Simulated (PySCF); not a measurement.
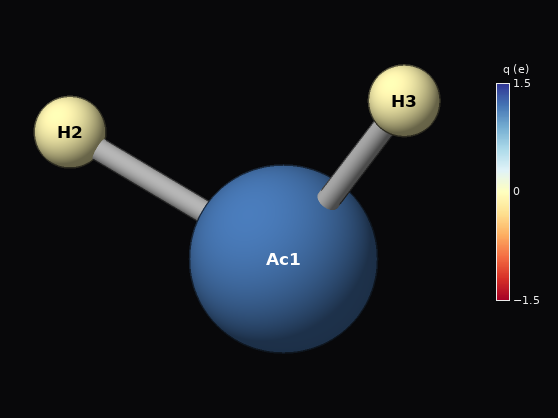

Atoms are coloured by their Mulliken charges. Charge +1, singlet. Computed geometry: PBE0/RSC97/def2-TZVP with core potentials optimisation. Properties computed with RKS-based PBE0, Ac Stuttgart RSC 1997 with ECP60, H def2-TZVP; scalar-relativistic core potentials; density fitting (PySCF 2.14.0).

List the Mulliken charges.

| atom | value (e) |
| --- | --- |
| Ac1 | 1.17 |
| H2 | −0.09 |
| H3 | −0.09 |

Mulliken values depend strongly on the basis set and can even reverse the polarity of a bond. The search tried a few shapes and spins; others may lie lower.

Time and hardware: the PySCF run behind this (3 atoms in its input) needed 18 s (wall time) on 4 threads (processor not recorded).
